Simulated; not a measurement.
# Arsenene bilayer (AA') in a perpendicular field

Aim: how the arsenene bilayer (AA') screens a field along its normal, and what the field does to its bands. A positive field points along +c.

Calculated with an electronic-structure code; plane-wave DFT, PBE-D3(BJ), built-in PAW (set soft_1); PAW set soft_1, in the first sound run; inputs show where later runs differ.

### Step 1. Starting point

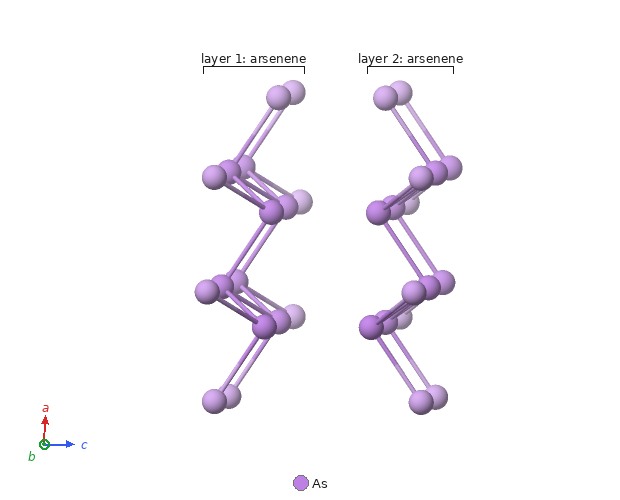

Start, viewed from the side, with the c axis across the page; arsenic purple. 2×2×1 cells are drawn. Some periodic images of atoms are drawn too.

The cell holds 4 atoms: 4 As. Its edges and angles: a = 3.610 Å, b = 3.610 Å, c = 42.600 Å, α = 90.0°, β = 90.0°, γ = 120.0°. Regions: layer 1: arsenene, 2 atoms (2 As); layer 2: arsenene, 2 atoms (2 As). Vacuum lies along c.

### Step 2. Relaxing the slab

The starting cell is a guess, so the in-plane lattice and the atoms are relaxed first, with the slab cut off from its images along the normal.

File input.yaml:

```yaml
crystal:
  lattice:
    - [3.61, 0.0, 0.0]
    - [-1.805, 3.1263517077, 0.0]
    - [0.0, 0.0, 42.6000000002]
  atoms:
    - { symbol: As, position: [0.6666666667, 0.3333333333, 0.4319248826] }
    - { symbol: As, position: [0.3333333333, 0.6666666667, 0.4647887324] }
    - { symbol: As, position: [0.3333333333, 0.6666666667, 0.5352112676] }
    - { symbol: As, position: [0.6666666667, 0.3333333333, 0.5680751174] }
  periodic: [true, true, false]
kpoints:
  mp_grid: { grid: [12, 12, 1] }
hamiltonian:
  xc: pbe
  dispersion: d3bj
  pseudopotentials: { kind: paw, paw: { folder: soft_1 } }
scf:
  occupations: { method: fermi_dirac, width: 0.05 }
  convergence: { dr2_threshold: 1.0e-09 }
relax:
  f_tol: 0.004
  max_steps: 90
  cell: {}
output:
  write_potential: true
  write_density: true
  volumetric_format: npy
```

Run with:

```bash
$ dft run input.yaml --threads 4 --pin off --max-ram 6144MiB --backend cpu --events-out ev --progress --plain --runs-dir out
```

Numbers of over 12 decimals in the logs are rounded to 6 here.

Output:

```text
Warning: relax.cell: scf.convergence.dr2_threshold = 1e-9 eV is looser than the 1.60230732203e-10 eV advised for a relaxation that steers and ends on the stress (1e-10 eV for each atom of the cell: 4, times the square of relax.cell.stress_2d_tol = 0.05 N/m over 15.8 Å (the atoms' height at the walk's start and 5 Å past either face), 3.165e-2 GPa, over a crystal's default 0.05). What an SCF threshold leaves in a stress goes as its square root, and in the free energy as the threshold itself, and one threshold admits the most on a small cell: [figures from the program's tests cut] Set scf.convergence.dr2_threshold to 1.60230732203e-10 eV or tighter. [rest of the remark cut]
Engine: dft, aarch64-unknown-linux-gnu
Pseudopotentials: kind: paw
Pseudopotential: As, paw, valence charge 15, recommended cutoff 420 eV (normal), soft_1/As.paw
Functional definition: PBE
  parameter kappa = 0.804
  parameter beta = 0.066725
  exchange = pbe_x(kappa = kappa, mu = beta*pi^2/3)
  correlation = pbe_c(beta = beta)
Crystal: 4 atoms, lattice volume = 480.789 Å³
Basis set: ecut = 420 eV, 9287 PW (Γ), exchange–correlation on 50×50×576 points (8 copies of the dense FFT grid, shifted against one another)
Bands: 36, of which v1, the nominal top of the filled ones, is band 30 counted from 1 (29 counted from 0)
Symmetry: 12 space group operations
Space group: P-6m2 (ITA 187), of the structure as read, at distance tolerance 7.8e-5 Å
k-points: 19 of 144 (time reversal used)
Non-local potential: As, projectors of the file, l = 0: 2, l = 1: 2, l = 2: 3, l = 3: 1
PAW form: soft (Blöchl's): semilocal exchange-correlation on the pseudo side does not see the compensation charge
PAW one-centre angular grid: As, 590 points (default); XC on 64 Gauss nodes
Initial density: superposition of atomic densities (neutral atoms: chi_scale 0, normalization atom)
Initial wavefunctions: pseudopotential atomic-orbital guess
Functional: x = pbe(κ = 0.804, μ = 0.219515), c = pbe(β = 0.066725)
iter 1 solved again at ethr=9.49e-4 eV; its pass at ethr=3.10e-3 eV (dr2=5.69e-1 eV) is discarded
SCF iter   1: F=—  HF=-19425.386591 eV  |F-HF|=—  |Δ(HF+E_count)|=         —  Δρ=1.17e-2  dr2=5.70e-1  ethr=9.49e-4  ⟨swp⟩=1.8  Hψ=4598  notcnv=0
preconditioner: auto → LDOS  [insulator: Δε(μ)=0.338 eV  Ē_g=8.840 eV  σ=0.050 eV  W_gap=0.93  n_scr=26 (ndim 8)  ℏωp=7.6 eV  f_vac=0.768  D(μ)=0.16/eV (n_scr^D=2)  ε∞_Penn≈1.7  β→1.0]
SCF iter   2: F=—  HF=-19425.301962 eV  |F-HF|=—  |Δ(HF+E_count)|=   8.46e-2  Δρ=1.98e-3  dr2=5.82e-2  ethr=9.49e-4  ⟨swp⟩=3.9  Hψ=1237  notcnv=0
SCF iter   3: F=—  HF=-19425.327130 eV  |F-HF|=—  |Δ(HF+E_count)|=   2.52e-2  Δρ=2.61e-3  dr2=2.86e-1  ethr=9.70e-5  ⟨swp⟩=3.9  Hψ=1624  notcnv=0  recentre
SCF iter   4: F=—  HF=-19425.291673 eV  |F-HF|=—  |Δ(HF+E_count)|=   3.55e-2  Δρ=6.63e-4  dr2=8.24e-3  ethr=9.70e-5  ⟨swp⟩=4.3  Hψ=1432  notcnv=0  defer=2
SCF iter   5: F=—  HF=-19425.290940 eV  |F-HF|=—  |Δ(HF+E_count)|=   7.33e-4  Δρ=1.54e-4  dr2=8.05e-5  ethr=1.37e-5  ⟨swp⟩=2.0  Hψ=888  notcnv=0  defer=2
SCF iter   6: F=—  HF=-19425.290959 eV  |F-HF|=—  |Δ(HF+E_count)|=   1.90e-5  Δρ=2.29e-5  dr2=6.37e-6  ethr=1.34e-7  ⟨swp⟩=3.8  Hψ=1468  notcnv=0  defer=2
SCF iter   7: F=—  HF=-19425.290961 eV  |F-HF|=—  |Δ(HF+E_count)|=   1.34e-6  Δρ=3.39e-6  dr2=1.66e-7  ethr=1.06e-8  ⟨swp⟩=2.8  Hψ=907  notcnv=0  defer=2
SCF iter   8: F=—  HF=-19425.291001 eV  |F-HF|=—  |Δ(HF+E_count)|=   4.02e-5  Δρ=9.54e-7  dr2=6.41e-9  ethr=2.76e-10  ⟨swp⟩=3.4  Hψ=1271  notcnv=0  defer=2
SCF iter   9: F=-19425.291001 eV  HF=-19425.291001 eV  |F-HF|=3.27e-10  |Δ(HF+E_count)|=   1.05e-8  Δρ=1.79e-7  dr2=2.40e-10  ethr=1.67e-12  ⟨swp⟩=11.1  Hψ=4912  notcnv=0
SCF 1 converged in 9 iterations: F = -19425.291001 eV  dr2 = 2.40e-10
  greatest PAW one-centre occupation: 0.999 electrons in one spin orbital (limit 2), on the As atom at site 0 (counted from 0), in its partial waves of l = 2
relax step   1: F+E_penalty+E_count = -19425.29100097 eV  Δ(F+E_penalty+E_count) = +0.000e0 eV  max|allowed force component| = 8.268e-1 eV/Å  Δτ_max = 0.0000 Å  P = -0.526 N/m  Ω = 480.789 Å³  fix = [c, alpha, beta]  reactions: c +0.000 N/m  (9 SCF iters, accepted)
Crystal: 4 atoms, lattice volume = 482.187 Å³
Basis set: ecut = 420 eV, 9299 PW (Γ), exchange–correlation on 50×50×576 points (8 copies of the dense FFT grid, shifted against one another)
Initial density: handed on by an earlier stage of this run
Initial wavefunctions: those handed on with the density
iter 1 solved again at ethr=1.14e-4 eV; its pass at ethr=3.10e-3 eV (dr2=6.85e-2 eV) is discarded
SCF iter   1: F=—  HF=-19425.456000 eV  |F-HF|=—  |Δ(HF+E_count)|=         —  Δρ=5.94e-3  dr2=6.86e-2  ethr=1.14e-4  ⟨swp⟩=2.0  Hψ=3700  notcnv=0
preconditioner: auto → Resta (q_TF=auto, 1.928 Å⁻¹)  ε∞=1.7  [insulator: Δε(μ)=0.775 eV  Ē_g=8.831 eV  σ=0.050 eV  W_gap=1.00  n_scr=26 (ndim 8)  ℏωp=7.6 eV  f_vac=0.764  D(μ)=0.00/eV (n_scr^D=0)  ε∞_Penn≈1.7  vacuum switching on, ρ_ref=5.7e-3 e/Å³]
SCF iter   2: F=—  HF=-19425.459628 eV  |F-HF|=—  |Δ(HF+E_count)|=   3.63e-3  Δρ=2.94e-3  dr2=1.95e-2  ethr=1.14e-4  ⟨swp⟩=2.7  Hψ=960  notcnv=0
SCF iter   3: F=—  HF=-19425.470082 eV  |F-HF|=—  |Δ(HF+E_count)|=   1.05e-2  Δρ=1.50e-3  dr2=6.04e-2  ethr=3.25e-5  ⟨swp⟩=3.1  Hψ=1178  notcnv=0  recentre
SCF iter   4: F=—  HF=-19425.463636 eV  |F-HF|=—  |Δ(HF+E_count)|=   6.45e-3  Δρ=2.99e-4  dr2=5.00e-4  ethr=3.25e-5  ⟨swp⟩=2.7  Hψ=946  notcnv=0
SCF iter   5: F=—  HF=-19425.463732 eV  |F-HF|=—  |Δ(HF+E_count)|=   9.52e-5  Δρ=8.70e-5  dr2=3.57e-5  ethr=8.33e-7  ⟨swp⟩=4.1  Hψ=1481  notcnv=0
SCF iter   6: F=—  HF=-19425.463730 eV  |F-HF|=—  |Δ(HF+E_count)|=   1.10e-6  Δρ=2.37e-5  dr2=2.94e-6  ethr=5.95e-8  ⟨swp⟩=2.8  Hψ=1305  notcnv=0
SCF iter   7: F=—  HF=-19425.463775 eV  |F-HF|=—  |Δ(HF+E_count)|=   4.49e-5  Δρ=7.70e-6  dr2=2.50e-7  ethr=4.89e-9  ⟨swp⟩=3.0  Hψ=999  notcnv=0
SCF iter   8: F=—  HF=-19425.463776 eV  |F-HF|=—  |Δ(HF+E_count)|=   5.31e-7  Δρ=1.11e-6  dr2=8.63e-9  ethr=4.17e-10  ⟨swp⟩=3.2  Hψ=1149  notcnv=0
SCF iter   9: F=-19425.463776 eV  HF=-19425.463776 eV  |F-HF|=3.89e-10  |Δ(HF+E_count)|=   4.83e-9  Δρ=2.84e-7  dr2=5.11e-10  ethr=1.67e-12  ⟨swp⟩=11.1  Hψ=4902  notcnv=0
SCF 2 converged in 9 iterations: F = -19425.463776 eV  dr2 = 5.11e-10
  greatest PAW one-centre occupation: 0.999 electrons in one spin orbital (limit 2), on the As atom at site 3 (counted from 0), in its partial waves of l = 2
[...]
SCF iter   3: F=—  HF=-19425.490214 eV  |F-HF|=—  |Δ(HF+E_count)|=   5.75e-4  Δρ=1.71e-4  dr2=8.07e-4  ethr=2.24e-6  ⟨swp⟩=3.6  Hψ=1194  notcnv=0
SCF iter   4: F=—  HF=-19425.490146 eV  |F-HF|=—  |Δ(HF+E_count)|=   6.77e-5  Δρ=8.17e-5  dr2=1.85e-4  ethr=1.34e-6  ⟨swp⟩=2.2  Hψ=777  notcnv=0
SCF iter   5: F=—  HF=-19425.490130 eV  |F-HF|=—  |Δ(HF+E_count)|=   1.56e-5  Δρ=2.52e-5  dr2=6.56e-6  ethr=3.08e-7  ⟨swp⟩=2.3  Hψ=816  notcnv=0
SCF iter   6: F=—  HF=-19425.490143 eV  |F-HF|=—  |Δ(HF+E_count)|=   1.24e-5  Δρ=7.40e-6  dr2=7.93e-7  ethr=1.09e-8  ⟨swp⟩=3.1  Hψ=1220  notcnv=0
SCF iter   7: F=—  HF=-19425.490184 eV  |F-HF|=—  |Δ(HF+E_count)|=   4.14e-5  Δρ=1.42e-6  dr2=2.37e-8  ethr=1.32e-9  ⟨swp⟩=3.7  Hψ=1363  notcnv=0
SCF iter   8: F=—  HF=-19425.490184 eV  |F-HF|=—  |Δ(HF+E_count)|=   1.93e-8  Δρ=3.71e-7  dr2=1.25e-9  ethr=3.95e-11  ⟨swp⟩=2.8  Hψ=997  notcnv=0
SCF iter   9: F=-19425.490184 eV  HF=-19425.490184 eV  |F-HF|=1.86e-10  |Δ(HF+E_count)|=  7.89e-10  Δρ=7.13e-8  dr2=5.09e-11  ethr=1.67e-12  ⟨swp⟩=10.2  Hψ=4573  notcnv=0
SCF 3 converged in 9 iterations: F = -19425.490184 eV  dr2 = 5.09e-11
relax step   3: F+E_penalty+E_count = -19425.49018422 eV  Δ(F+E_penalty+E_count) = -2.641e-2 eV  max|allowed force component| = 4.066e-1 eV/Å  Δτ_max = 0.0542 Å  P = -0.643 N/m  Ω = 481.201 Å³  energy of the carried Pulay correction = -1.313e-5 eV  fix = [c, alpha, beta]  reactions: c +0.000 N/m  (9 SCF iters, accepted)
[...]
relax step   4: F+E_penalty+E_count = -19425.52922990 eV  Δ(F+E_penalty+E_count) = -3.905e-2 eV  max|allowed force component| = 2.263e-1 eV/Å  Δτ_max = 0.1581 Å  P = +0.479 N/m  Ω = 465.145 Å³  energy of the carried Pulay correction = +5.076e-4 eV  fix = [c, alpha, beta]  reactions: c +0.000 N/m  (10 SCF iters, accepted)
[...]
relax step   5: F+E_penalty+E_count = -19425.53815825 eV  Δ(F+E_penalty+E_count) = -8.928e-3 eV  max|allowed force component| = 3.276e-2 eV/Å  Δτ_max = 0.0794 Å  P = +0.158 N/m  Ω = 469.310 Å³  energy of the carried Pulay correction = +3.708e-4 eV  fix = [c, alpha, beta]  reactions: c +0.000 N/m  (9 SCF iters, accepted)
[...]
relax step   6: F+E_penalty+E_count = -19425.53828444 eV  Δ(F+E_penalty+E_count) = -1.262e-4 eV  max|allowed force component| = 2.438e-3 eV/Å  Δτ_max = 0.0028 Å  P = +0.017 N/m  Ω = 470.024 Å³  energy of the carried Pulay correction = +3.475e-4 eV  fix = [c, alpha, beta]  reactions: c +0.000 N/m  (6 SCF iters, accepted)
Basis set: ecut = 420 eV, 9041 PW (Γ), exchange–correlation on 48×48×576 points (8 copies of the dense FFT grid, shifted against one another)
Initial wavefunctions: pseudopotential atomic-orbital guess (no wavefunctions were taken with the density)
iter 1 solved again at ethr=1.28e-7 eV; its pass at ethr=3.10e-3 eV (dr2=7.67e-5 eV) is discarded
SCF iter   1: F=—  HF=-19425.537957 eV  |F-HF|=—  |Δ(HF+E_count)|=         —  Δρ=9.69e-6  dr2=1.02e-7  ethr=1.28e-7  ⟨swp⟩=6.0  Hψ=5995  notcnv=0
SCF iter   2: F=—  HF=-19425.537960 eV  |F-HF|=—  |Δ(HF+E_count)|=   2.85e-6  Δρ=5.09e-6  dr2=3.21e-8  ethr=1.70e-10  ⟨swp⟩=4.3  Hψ=1688  notcnv=0
SCF iter   3: F=—  HF=-19425.537960 eV  |F-HF|=—  |Δ(HF+E_count)|=   5.37e-8  Δρ=1.31e-6  dr2=2.47e-9  ethr=5.35e-11  ⟨swp⟩=2.7  Hψ=1097  notcnv=0
SCF iter   4: F=—  HF=-19425.537960 eV  |F-HF|=—  |Δ(HF+E_count)|=   3.54e-9  Δρ=3.28e-7  dr2=3.94e-9  ethr=1.67e-12  ⟨swp⟩=13.8  Hψ=5037  notcnv=0
SCF iter   5: F=-19425.537960 eV  HF=-19425.537960 eV  |F-HF|=2.18e-11  |Δ(HF+E_count)|=  5.13e-10  Δρ=1.52e-7  dr2=6.32e-11  ethr=1.67e-12  ⟨swp⟩=7.2  Hψ=3738  notcnv=0
SCF 7 converged in 5 iterations: F = -19425.537960 eV  dr2 = 6.32e-11
relax step   7: F+E_penalty+E_count = -19425.53795984 eV  Δ(F+E_penalty+E_count) = +3.246e-4 eV  max|allowed force component| = 2.522e-3 eV/Å  Δτ_max = 0.0000 Å  P = +0.014 N/m  Ω = 470.024 Å³  fix = [c, alpha, beta]  reactions: c +0.000 N/m  stress off target by 1.43e-2 N/m on what of the cell is left free  SCF on the basis re-selected at this cell (its energy is not comparable with the rows above)  (5 SCF iters)
basis re-selected at this cell: Δ(F+E_penalty+E_count) = +3.246e-4 eV, ΔP = -0.003 N/m vs the last step (what re-selecting the basis moved, of the pressure what is left beyond the Pulay correction that the steps carried, after the strain that the cell walked since its last selection, with what the two solves' SCF thresholds leave and, on support functions, any second-order correction that the steps lacked; it is no measure of the basis error at this ecutwfc). The dense FFT grid was sized anew with the basis: this SCF ran on 24×24×288 points, the steps before it on 25×25×288, so part of this shift can come from that change (see relax.cell in the input reference). [rest of the remark cut]
WARN: The input density's exchange-correlation potential varies sharply where the density is thin. Do not read a vacuum level from v_tot or v_xc, or from such a field of the output density. On a cell that repeats whose density bears no net charge and no dipole along the vacuum's axis use v_es (v_loc + v_h of the components); under efield.dipole_correction with no amplitude use v_es + v_field, which holds any external [...]
SCF converged after 5 iterations
Free energy (F): -19425.537960 eV
Harris-Foulkes:  -19425.537960 eV  (|F-HF|=2.18e-11)
Internal energy: -19425.537959 eV  (E = F + TS)
E sigma→0 (E₀):  -19425.537960 eV
Entropy (-TS):   -0.000000 eV (-0.000 meV/atom)
Fermi energy:    -4.610872 eV
--- Per-component energies (eV) ---
  E_band       = -1829.464823
  E_kinetic    = 385.554103
  E_local      = -230754.877928  (includes V_loc(G=0)·N_el)
  E_nonlocal   = -1571.912694
  E_hartree    = 115426.364419
  E_xc         = -279.659356
  E_vxc        = -292.047747  (∫ρ·V_xc dr)
  E_paw        = -8053.431506  (= ΣΔE_a)
  E_vpaw       = -448.908792  (= ΣTr[D̂ρ^β])
  E_aug_tail   = -0.000025  (compensation charges beyond the density's cutoff)
  E_ewald      = 105423.437873
  E_disp       = -1.012845  (pairwise vdW)
  E_smearing   = -0.000000  (= −TS)
  E_closure    = -0.000000  (closes the sum)
  Σ components = -19425.537960   (vs F -19425.537960, Δ=0.00e0)
--- Forces (eV/Å), atoms counted from 1 ---
  atom   1  As     0.00000000     0.00000000    -0.00252173
  atom   2  As     0.00000000    -0.00000000     0.00204347
  atom   3  As     0.00000000    -0.00000000    -0.00204347
  atom   4  As     0.00000000     0.00000000     0.00252173
  max |Σ_I F_I| component: 1.30e-18 eV/Å
--- 2D stress c σ (N/m, compression-positive) ---
        0.014320      -0.000000       0.000000
       -0.000000       0.014320       0.000000
        0.000000       0.000000       0.000000
  P = ½ c Tr σ = 0.0143 N/m
--- Band table (eV; the first three rows and the last of 19) ---
  k-point 0: bands = [... 26 lower, -5.2862, -5.2862, -5.2564, -5.2564, -3.3428, -2.9321, -1.8044, -1.8044, ... 2 higher]
  k-point 1: bands = [... 26 lower, -6.1601, -5.5013, -5.4711, -5.3833, -2.7214, -2.4217, -1.9264, -1.7306, ... 2 higher]
  k-point 2: bands = [... 26 lower, -6.2966, -5.9759, -5.9450, -5.3338, -3.1263, -2.8855, -1.2437, -1.1946, ... 2 higher]
  k-point 18: bands = [... 26 lower, -7.7237, -7.4538, -7.3387, -7.1071, -3.6456, -3.2213, -1.1850, -1.1756, ... 2 higher]
  the weakly bound empty levels are not read free of the cell's end (no_gap_told)
--- Relaxed structure (6 steps of the walk, 6 accepted, 1 SCFs on fresh bases) ---
  F+E_penalty+E_count = -19425.53795984 eV   max|allowed force component| = 2.522e-3 eV/Å   (the final SCF, on the basis selected at the relaxed cell)
  cell:  # Å, volume = 470.0242 Å³
    - [3.569357, 0.0, 0.0]
    - [-1.784679, 3.091154, 0.0]
    - [0.0, 0.0, 42.6000000002]
  atoms:
    - { symbol: As, position: [0.666667, 0.333333, 0.422063] }
    - { symbol: As, position: [0.333333, 0.666667, 0.454898] }
    - { symbol: As, position: [0.333333, 0.666667, 0.545102] }
    - { symbol: As, position: [0.666667, 0.333333, 0.577937] }
```

It took 58 s on 4 threads of Arm Neoverse V1, shared host; peak memory 0.88 GiB; 3.5 min of CPU time.

The steps of the relaxation:

```
step  energy less that of the first step (eV)  largest force component (eV/Å)  volume (Å³)
   1                                   0.0000                          0.8268       480.79
   2                                  -0.1728                          0.4822       482.19
   3                                  -0.1992                          0.4066       481.20
   4                                  -0.2382                          0.2263       465.14
   5                                  -0.2472                          0.0328       469.31
   6                                  -0.2473                          0.0024       470.02
  7*                                  -0.2470                          0.0025       470.02
```

Relaxation steps marked * repeat the geometry before them on a plane-wave basis chosen anew for their cell, so energy and pressure can jump there.

The run keeps the 12 symmetry operations that it works with, so distortions that break them were not tested.

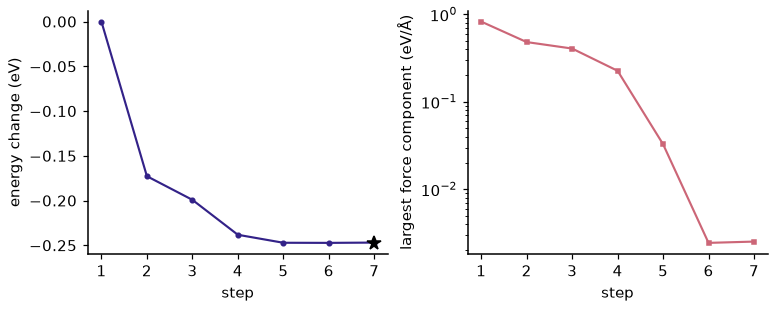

Energy and largest force along the relaxation. Stars mark steps on a basis chosen anew.

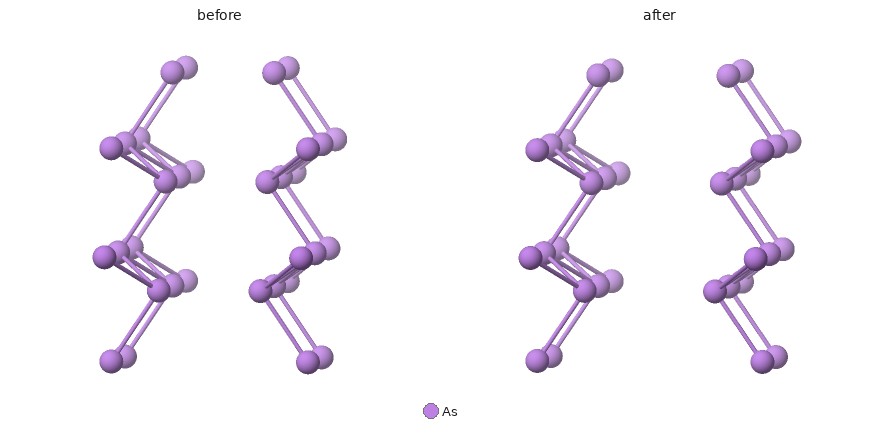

Before and after, at one scale.

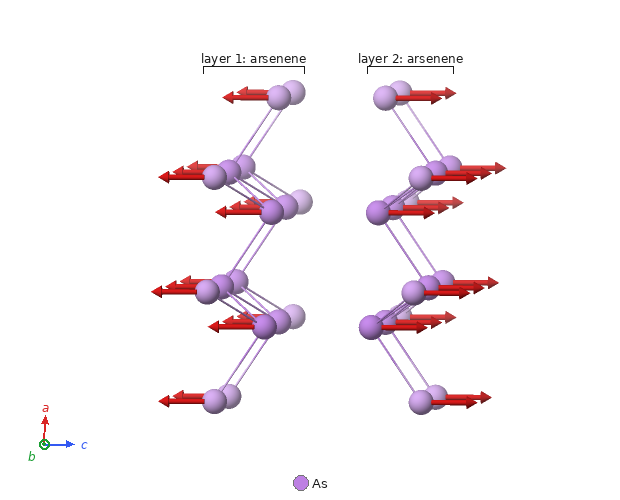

Displacements in the relaxation, exaggerated, measured against the changing cell; the longest in the cell stands for 0.42 Å. 2×2×1 cells are drawn. Some periodic images of atoms are drawn too.

| cell as run | before | after | change |
| --- | --- | --- | --- |
| a (Å) | 3.610 | 3.569 | -1.1 % |
| b (Å) | 3.610 | 3.569 | -1.1 % |

The atoms that moved most (Å, along periodic axes as changes of fractional coordinates times the final cell, across vacuum about the mean position):

```
atom     dx     dy      dz  length
 As3  0.000  0.000   0.421   0.421
 As2  0.000  0.000  -0.421   0.421
 As1  0.000  0.000  -0.420   0.420
 As4  0.000  0.000   0.420   0.420
```

Final coordinates:

```xyz
4
Lattice="3.5694 0.0000 0.0000 -1.7847 3.0912 0.0000 0.0000 0.0000 42.6000" Properties=species:S:1:pos:R:3
As    1.7847    1.0304   17.9799
As    0.0000    2.0608   19.3787
As    0.0000    2.0608   23.2213
As    1.7847    1.0304   24.6201
```

The lattice constant a goes from 3.610 to 3.569 Å.

(Part 1 of 3 ends here.)

[Logs are printed without paths, hosts, clocks, repeated set-up lines and the standing remarks that a program may print on its own settings, such as how far it seeks lower states.]

[Hosts, paths, dates, database ids (printed as entryN), source tags and the programs' standing remarks are cut or masked in the printed files.]

[Maps of the electrostatic potential energy from the program leave out the sawtooth potential of an applied field or a dipole correction, so their vacuum need not be flat; planar profiles and work functions include it.]
